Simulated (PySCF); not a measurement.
# r2SCAN/3-21G run of AlCl2F (SMILES [F][Al]([Cl])[Cl])

What is the vertical ionisation energy of AlCl2F at r2SCAN/3-21G? The job is set up through a Python script.

The calculation is run with PySCF 2.14.0.

### Step 1. The system as given

The species is AlCl2F (4 atoms), meant as a singlet with charge 0. As SMILES, `[F][Al]([Cl])[Cl]`. The coordinates come from a PBE0-D4/def2-TZVP relaxation.

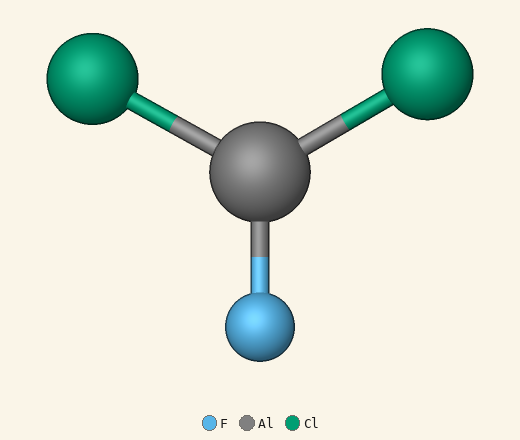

Viewed from a chosen angle; fluorine blue, aluminium grey, chlorine teal.

### Step 2. The energy at r2SCAN/3-21G

input.py reads:

```python
from pyscf import gto, dft

mol = gto.M(
    atom=[
    ('F', (0.087420, 0.388220, 1.682350)),
    ('Al', (0.004800, 0.021530, 0.093600)),
    ('Cl', (1.223040, -1.463690, -0.663450)),
    ('Cl', (-1.315270, 1.053930, -1.112510)),
],
    spin=0,
    basis='3-21g',
    max_memory=1860,
    verbose=3,
)

mf = dft.RKS(mol)
mf.xc = 'r2scan'
mf.grids.level = 4
mf.conv_tol = 1e-10
mf.kernel()
if not mf.converged:
    mf = mf.newton().run(mf.mo_coeff, mf.mo_occ)

e_final = mf.e_tot
print('E = %.10f Eh' % e_final)
```

Run with:

```bash
$ OMP_NUM_THREADS=1 python input.py
```

The program printed:

```text
converged SCF energy = -1256.35855396968
E = -1256.3585539697 Eh
```

It took 6 s on 1 thread of Arm Neoverse V2, shared host; peak memory 0.28 GiB.

### Step 3. The doublet cation at the same level

input.py reads:

```python
from pyscf import gto, dft

system = gto.Mole()
system.atom = 'F 0.087420 0.388220 1.682350; Al 0.004800 0.021530 0.093600; Cl 1.223040 -1.463690 -0.663450; Cl -1.315270 1.053930 -1.112510'
system.charge = 1
system.spin = 1
system.verbose = 3
system.basis = '3-21g'
system.max_memory = 1860
system.build()

mf = dft.UKS(system)
mf.xc = 'r2scan'
mf.conv_tol = 1e-10
mf.grids.level = 4
mf.kernel()
if not mf.converged:
    mf = mf.newton().run(mf.mo_coeff, mf.mo_occ)

energy = mf.e_tot
print('Final energy', energy)
```

Run with:

```bash
$ OMP_NUM_THREADS=1 python input.py
```

The program printed:

```text
WARN: HOMO -0.369918474890424 >= LUMO -0.369918474890422

converged SCF energy = -1255.91745484919  <S^2> = 0.75204392  2S+1 = 2.0020429
Final energy -1255.9174548491867
```

Wall time 16 s (1 thread of Arm Neoverse V2, shared host); peak memory 0.31 GiB.

### Step 4. Summary of results

Level: r2SCAN/3-21G.

| quantity | value |
| --- | --- |
| singlet AlCl2F: total energy | -1256.35855 Eh |
| singlet AlCl2F: dipole moment | 0.53 D |
| singlet AlCl2F: HOMO energy | -8.79 eV |
| singlet AlCl2F: LUMO energy | -2.21 eV |
| singlet AlCl2F: HOMO–LUMO gap | 6.58 eV |
| doublet cation: total energy | -1255.91745 Eh |
| doublet cation: HOMO energy (highest over α and β) | -15.54 eV |
| doublet cation: LUMO energy (lowest over α and β) | -15.16 eV |
| doublet cation: ⟨S²⟩ | 0.752 |
| vertical ionisation energy (to the doublet cation) | 12.003 eV |

**Reading.** Removing an electron at fixed nuclei costs 12.00 eV (277 kcal/mol). The negative HOMO energy of the first species, 8.79 eV, lies 3.21 eV below that difference. Mulliken charges (singlet AlCl2F) run from -0.38 on Cl3 to +1.13 on Al2. Mulliken charges (doublet cation) run from -0.27 on F1 to +1.23 on Al2; they depend strongly on the basis.
